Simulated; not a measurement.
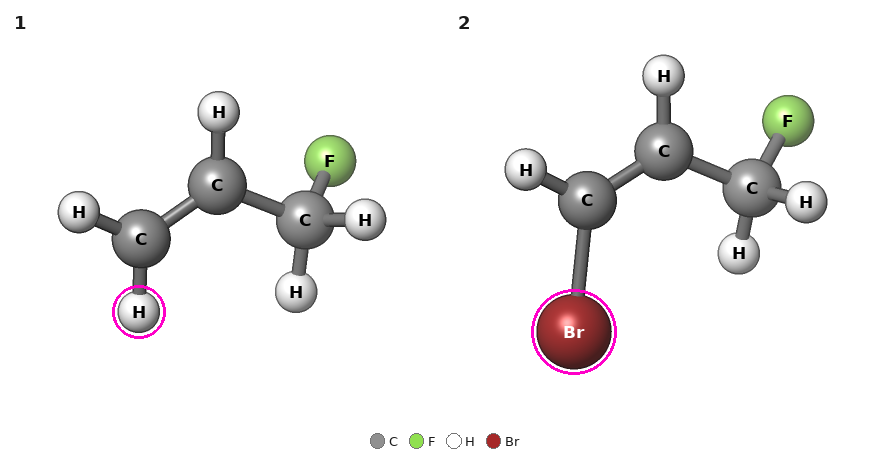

2 molecules with one skeleton, seen from the same side and at one scale; the atom that differs is circled. Each species is neutral and a spin singlet. Computed geometries: PBE0-D4/def2-TZVP optimisations, one conformation each. Properties computed with an electronic-structure code.

One atom differs, called X below: H in panel 1, Br in panel 2. Their formulas are C3H5F (`C=CCF`), C3H4BrF (`FC/C=C\Br`).

In which is the HOMO–LUMO gap larger (ωB97M-V/def2-TZVPP)?

Answer. In panel 1 (X = H).

In which is the length of X–C larger (PBE0-D4/def2-TZVP)?

Answer. In panel 2 (X = Br).

Give the values. With PBE0-D4/def2-TZVP: length of X–C (Å), angle H–C–X (°). With ωB97M-V/def2-TZVPP: dipole moment (D), HOMO energy (Kohn–Sham orbital) (eV), HOMO–LUMO gap (eV).

| quantity | 1 (H) | 2 (Br) | 2 − 1 |
| --- | --- | --- | --- |
| length of X–C (Å) | 1.086 | 1.882 | +0.796 |
| angle H–C–X (°) | 117.0 | 112.6 | −4.4 |
| dipole moment (D) | 1.83 | 1.36 | −0.47 |
| HOMO energy (Kohn–Sham orbital) (eV) | −10.33 | −9.70 | +0.63 |
| HOMO–LUMO gap (eV) | 12.22 | 11.28 | −0.94 |

Wall times with 9 atoms in the input: wB97M-V/def2-TZVPP single point (2 runs), 5.5 to 11 s each; PBE0-D4/def2-TZVP relaxation (2 runs), 18 to 43 s each. They ran on 2 to 4 threads of Arm Neoverse V2 (where recorded). Each time covers all that its run computed. Some hosts were shared, and the program was a development build.
